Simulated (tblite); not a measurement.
# Geometry relaxation of C3H7FO3Si2

- system: C3H7FO3Si2
- method: GFN2-xTB geometry optimisation, gas phase (tblite 0.8.0)

It belongs to a series of runs on one base structure; here: constitutional isomer.

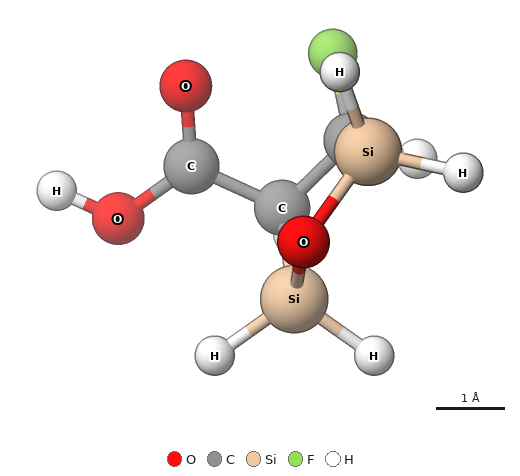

The input geometry (ball-and-stick view, seen at a tilt).

**Input file**
```
{"job": {"kind": "relax", "xc": "GFN2-xTB", "basis": "xTB"}, "charge": 0, "multiplicity": 1}
O      1.594300     1.260600     0.905800
C      1.593900     0.097600     0.457100
O      2.722400    -0.557000    -0.021900
C      0.318400    -0.647700     0.467000
Si    -0.289500    -0.971700    -1.260500
O     -0.867900     0.572800    -1.804000
Si    -1.571100     1.137600    -0.340300
C     -0.759900     0.213000     1.046200
F     -0.328200     1.016800     2.077400
H      3.587600    -0.054500    -0.031900
H      0.474600    -1.609600     1.025700
H     -1.380400    -1.943600    -1.332000
H      0.814000    -1.444800    -2.062800
H     -1.370600     2.580300    -0.259900
H     -3.016600     0.841500    -0.391000
H     -1.528400    -0.482500     1.513800
```

The first line tells a small driver script what to run in tblite; the rest is the geometry in Å.

Launch command:
```bash
OMP_NUM_THREADS=1 python <driver script> task.json out
```

**Log**
```
step      E/eV     max force
  0    -828.51322    3.760
  1    -828.94659    4.341
  2    -829.18142    1.238
  3    -829.28274    0.923
  4    -829.43731    0.649
  5    -829.48858    0.673
  6    -829.52467    0.368
  7    -829.54200    0.294
  8    -829.55868    0.319
  9    -829.57678    0.354
 10    -829.59854    0.408
 11    -829.62195    0.411
 12    -829.64723    0.489
 13    -829.67437    0.456
 14    -829.69802    0.341
 15    -829.71103    0.253
 16    -829.71914    0.215
 17    -829.72826    0.249
 18    -829.73886    0.335
 19    -829.75086    0.362
 20    -829.76268    0.414
 21    -829.77390    0.324
 22    -829.78521    0.300
 23    -829.79964    0.315
 24    -829.81553    0.390
 25    -829.82501    0.904
 26    -829.83455    0.258
 27    -829.84121    0.156
 28    -829.84644    0.137
 29    -829.85198    0.166
 30    -829.85588    0.160
 31    -829.86111    0.172
 32    -829.86606    0.169
 33    -829.87124    0.180
 34    -829.87567    0.161
 35    -829.87947    0.125
 36    -829.88259    0.142
 37    -829.88529    0.163
 38    -829.88761    0.134
 39    -829.88963    0.100
 40    -829.89139    0.091
 41    -829.89299    0.135
 42    -829.89461    0.173
 43    -829.89625    0.153
 44    -829.89763    0.084
 45    -829.89872    0.072
 46    -829.89972    0.108
 47    -829.90081    0.124
 48    -829.90194    0.105
 49    -829.90289    0.096
 50    -829.90366    0.081
 51    -829.90438    0.113
 52    -829.90526    0.125
 53    -829.90602    0.096
 54    -829.90666    0.053
 55    -829.90712    0.057
 56    -829.90749    0.049
 57    -829.90782    0.054
 58    -829.90812    0.048
 59    -829.90841    0.049
 60    -829.90876    0.053
 61    -829.90914    0.057
 62    -829.90946    0.050
 63    -829.90966    0.035
 64    -829.90980    0.026
 65    -829.90993    0.030
 66    -829.91005    0.023
 67    -829.91014    0.019
 68    -829.91020    0.020
 69    -829.91026    0.019
 70    -829.91034    0.016
 71    -829.91043    0.017
 72    -829.91050    0.015
 73    -829.91053    0.013
 74    -829.91055    0.011
 75    -829.91058    0.011
 76    -829.91061    0.014
 77    -829.91063    0.012
 78    -829.91064    0.008
```

**Trajectory as extended XYZ (Å, eV, eV/Å), 7 of the 79 frames kept, from step=0 to step=78**
```
16
Properties=species:S:1:pos:R:3:forces:R:3 step=0 energy=-828.51322
O     1.5943    1.2606    0.9058    1.4930  -2.7850  -2.0370
C     1.5939    0.0976    0.4571    1.2890   3.0350   1.1480
O     2.7224   -0.5570   -0.0219   -0.7270   0.8230   0.4160
C     0.3184   -0.6477    0.4670    0.8900  -1.5520   0.6400
Si   -0.2895   -0.9717   -1.2605   -0.3080   0.6180  -2.3690
O    -0.8679    0.5728   -1.8040    0.1340  -1.8050   2.7070
Si   -1.5711    1.1376   -0.3403   -0.7780   1.8300  -2.0390
C    -0.7599    0.2130    1.0462   -0.9080  -1.0260   1.5710
F    -0.3282    1.0168    2.0774   -0.7120  -0.2300   0.4910
H     3.5876   -0.0545   -0.0319   -1.4570  -0.2060   0.2690
H     0.4746   -1.6096    1.0257   -0.0280   0.7170  -0.3570
H    -1.3804   -1.9436   -1.3320   -0.0810   0.1240   0.1730
H     0.8140   -1.4448   -2.0628    0.1490   0.1790  -0.2870
H    -1.3706    2.5803   -0.2599    0.1650  -0.1800  -0.1260
H    -3.0166    0.8415   -0.3910    0.2690  -0.1380  -0.0290
H    -1.5284   -0.4825    1.5138    0.6100   0.5970  -0.1720
16
Properties=species:S:1:pos:R:3:forces:R:3 step=13 energy=-829.67437
O     1.7351    1.3239    0.5999   -0.1080  -0.0160  -0.0970
C     1.5773    0.1459    0.4302    0.0400   0.1430  -0.1220
O     2.5997   -0.6547    0.0451    0.0300   0.1660   0.1340
C     0.3140   -0.6322    0.5222    0.1620  -0.1240   0.3010
Si   -0.1957   -1.0072   -1.2910    0.0210   0.0040   0.0940
O    -0.9061    0.4274   -1.5679   -0.0660   0.0700  -0.1340
Si   -1.6017    1.2222   -0.3088    0.0720   0.1430   0.1310
C    -0.8425    0.1716    1.1304    0.0280  -0.2150  -0.0310
F    -0.4276    0.8944    2.2472   -0.2370  -0.2760  -0.2750
H     3.3996   -0.1080   -0.0049    0.0710  -0.0980  -0.0500
H     0.5713   -1.5196    1.1074   -0.2010  -0.0280  -0.0670
H    -1.2432   -2.0033   -1.2925   -0.1650  -0.3400   0.0340
H     0.8329   -1.2190   -2.2759    0.1960   0.0970  -0.0760
H    -1.2112    2.6040   -0.4176    0.1170   0.1250   0.0290
H    -3.0195    0.9251   -0.4349   -0.1550   0.0250   0.0780
H    -1.5897   -0.5615    1.4996    0.1970   0.3230   0.0520
16
Properties=species:S:1:pos:R:3:forces:R:3 step=26 energy=-829.83455
O     1.5261    1.3269    0.1126   -0.0620  -0.0160   0.0670
C     1.5047    0.1449    0.3525    0.1220   0.0510  -0.2210
O     2.6124   -0.6218    0.2868    0.0350   0.0440   0.0070
C     0.2942   -0.6708    0.5527    0.1220  -0.0080  -0.1080
Si   -0.1957   -1.0436   -1.2834   -0.1060   0.0220   0.0480
O    -1.1349    0.2628   -1.5068   -0.0380   0.0000   0.0250
Si   -1.5190    1.2898   -0.2599   -0.1220  -0.0250  -0.1720
C    -0.8634    0.1328    1.1164    0.0090  -0.0350  -0.0360
F    -0.5225    0.7644    2.2980    0.0510  -0.0380   0.1010
H     3.3746   -0.1002   -0.0104   -0.0320   0.0660   0.1190
H     0.5368   -1.5554    1.1315    0.0300  -0.0880   0.1070
H    -0.9585   -2.2950   -1.2509    0.0390   0.1490  -0.1260
H     0.8797   -0.8812   -2.2484   -0.0110  -0.1540   0.0210
H    -0.9063    2.5846   -0.4259    0.1010   0.0180  -0.0320
H    -2.9797    1.2466   -0.2505   -0.0080   0.0720   0.0000
H    -1.6561   -0.5759    1.3743   -0.1300  -0.0600   0.1990
16
Properties=species:S:1:pos:R:3:forces:R:3 step=39 energy=-829.88963
O     1.4497    1.3343    0.0579    0.0280   0.0460  -0.0020
C     1.4841    0.1562    0.3116   -0.0510  -0.0680   0.0360
O     2.6283   -0.5474    0.3252   -0.0080   0.0460   0.0360
C     0.2931   -0.6985    0.5160   -0.0340  -0.0370   0.0790
Si   -0.2361   -1.0669   -1.3026   -0.0110   0.0070   0.0120
O    -1.1874    0.2332   -1.4967   -0.0170   0.0030  -0.0740
Si   -1.5120    1.2803   -0.2508    0.0560   0.0130  -0.0400
C    -0.8547    0.1040    1.1203   -0.0150  -0.0110   0.0340
F    -0.4544    0.7346    2.2897    0.0330  -0.0080  -0.0040
H     3.3813    0.0307    0.1295    0.0130   0.0410   0.0050
H     0.5566   -1.5700    1.1101    0.0500  -0.0490  -0.0050
H    -1.0214   -2.2871   -1.3787   -0.0790  -0.0350   0.0300
H     0.8868   -0.9973   -2.2222   -0.0120   0.0310  -0.0600
H    -0.8059    2.5228   -0.4372    0.0360   0.0890  -0.0280
H    -2.9678    1.3664   -0.2235   -0.0140  -0.0420   0.0020
H    -1.6478   -0.5864    1.4398    0.0260  -0.0250  -0.0220
16
Properties=species:S:1:pos:R:3:forces:R:3 step=52 energy=-829.90526
O     1.3939    1.3249    0.0453   -0.0200  -0.0500  -0.0420
C     1.4674    0.1483    0.3124    0.0410   0.1060   0.0530
O     2.6433   -0.4893    0.3885    0.0080  -0.0280  -0.0300
C     0.2963   -0.7345    0.5034    0.0180   0.0020  -0.0380
Si   -0.2656   -1.0868   -1.3131    0.0080  -0.0040  -0.0010
O    -1.1700    0.2434   -1.5101    0.0120   0.0140  -0.0100
Si   -1.4581    1.2900   -0.2543   -0.0250  -0.0030  -0.0230
C    -0.8380    0.0821    1.1137    0.0130   0.0200   0.0000
F    -0.4116    0.6979    2.2817   -0.0070  -0.0110   0.0410
H     3.3706    0.1270    0.2046   -0.0310  -0.0010   0.0280
H     0.5789   -1.6049    1.0921   -0.0180  -0.0180  -0.0060
H    -1.1099   -2.2738   -1.3535    0.0100   0.0080   0.0120
H     0.8299   -1.0211   -2.2685   -0.0170  -0.0430   0.0080
H    -0.7704    2.5402   -0.4745   -0.0180   0.0090   0.0140
H    -2.9184    1.3554   -0.2122    0.0150   0.0130   0.0160
H    -1.6458   -0.5897    1.4331    0.0110  -0.0150  -0.0220
16
Properties=species:S:1:pos:R:3:forces:R:3 step=65 energy=-829.90993
O     1.3760    1.3229    0.0076   -0.0020   0.0190  -0.0130
C     1.4675    0.1545    0.3031   -0.0060  -0.0050   0.0110
O     2.6505   -0.4598    0.4191    0.0120  -0.0100   0.0000
C     0.3052   -0.7402    0.4874    0.0070   0.0150   0.0250
Si   -0.2801   -1.0913   -1.3192   -0.0040  -0.0070   0.0030
O    -1.1457    0.2646   -1.5186    0.0100  -0.0100  -0.0110
Si   -1.4367    1.3000   -0.2523    0.0000  -0.0020   0.0020
C    -0.8284    0.0722    1.1050   -0.0040  -0.0090  -0.0030
F    -0.4122    0.6604    2.2916    0.0030  -0.0090  -0.0050
H     3.3688    0.1730    0.2616    0.0150   0.0020  -0.0070
H     0.5874   -1.6141    1.0716    0.0070   0.0060   0.0000
H    -1.1497   -2.2612   -1.3207   -0.0140   0.0110  -0.0010
H     0.8029   -1.0947   -2.2890   -0.0050   0.0060   0.0040
H    -0.7770    2.5656   -0.4696    0.0040  -0.0100   0.0110
H    -2.8964    1.3623   -0.1903   -0.0090   0.0010  -0.0060
H    -1.6398   -0.6053    1.4013   -0.0140   0.0000  -0.0090
16
Properties=species:S:1:pos:R:3:forces:R:3 step=78 energy=-829.91064
O     1.3811    1.3267    0.0023   -0.0030  -0.0070   0.0020
C     1.4717    0.1592    0.3020   -0.0010   0.0040   0.0010
O     2.6549   -0.4568    0.4182   -0.0030   0.0030  -0.0050
C     0.3100   -0.7363    0.4898   -0.0010  -0.0010   0.0000
Si   -0.2809   -1.0926   -1.3152    0.0030  -0.0010   0.0060
O    -1.1356    0.2693   -1.5215    0.0040   0.0000   0.0030
Si   -1.4376    1.2982   -0.2527    0.0000   0.0030  -0.0050
C    -0.8302    0.0692    1.1030   -0.0030   0.0000  -0.0020
F    -0.4249    0.6528    2.2952    0.0000  -0.0050  -0.0020
H     3.3755    0.1721    0.2546   -0.0030   0.0010  -0.0020
H     0.5957   -1.6073    1.0766    0.0020  -0.0020  -0.0030
H    -1.1697   -2.2483   -1.3103    0.0050   0.0020   0.0010
H     0.7996   -1.1063   -2.2873   -0.0040  -0.0010   0.0040
H    -0.7765    2.5652   -0.4534    0.0040   0.0030   0.0010
H    -2.8982    1.3560   -0.2006    0.0010   0.0020  -0.0030
H    -1.6426   -0.6124    1.3879    0.0010  -0.0020   0.0040
```

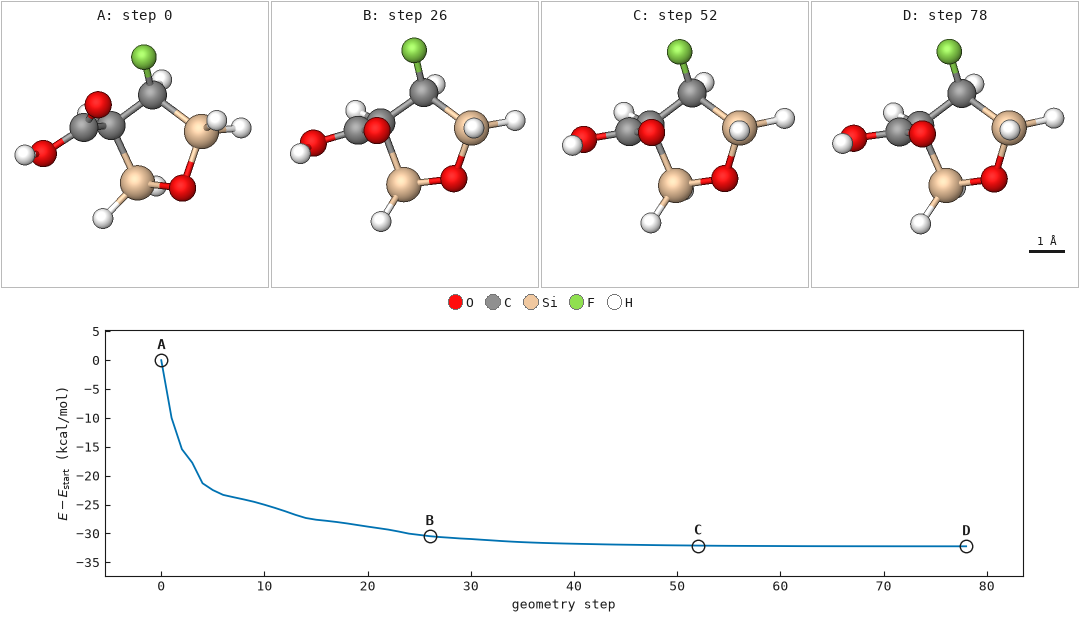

Frames of the relaxation (ball-and-stick view, seen at a tilt) above the curves, on which the letters mark them (steps are counted from 0).

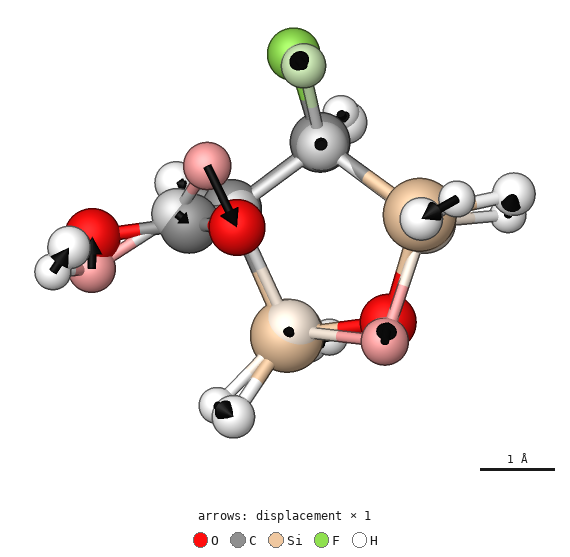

Start (faint) and end (solid) with the displacements as black arrows, at true length (ball-and-stick view, seen at a tilt). The two geometries are laid on each other by the best rigid fit. Over 78 geometry steps the energy falls by 32.2 kcal/mol. Largest force component: 3 eV/Å at the start, 0.007 eV/Å at the end. O1 moves most after the best rigid fit: 0.94 Å. By element the largest moves are O 0.94 Å, H 0.63 Å, F 0.43 Å, Si 0.23 Å, C 0.21 Å. Among the contacts that change: Si5–O6 1.736 → 1.621 Å, Si7–C8 1.853 → 1.928 Å, C4–Si5 1.860 → 1.932 Å, O6–Si7 1.719 → 1.661 Å. Among the angles that change: Si5–O6–Si7 99.3° → 121.3°, O6–Si7–C8 107.1° → 94.9°, C2–O3–H10 118.0° → 110.1°. (Atoms are counted from 1 in the order of the input.)

**Key numbers**

| quantity | value |
| --- | --- |
| outcome | converged |
| total energy | −829.9106 eV |
| hardware | 1 CPU thread, shared host |
| wall time | 0.68 s |
| peak memory | 0.18 GiB |

Hardware: one thread of Arm Neoverse V1. The machine was shared with other jobs.
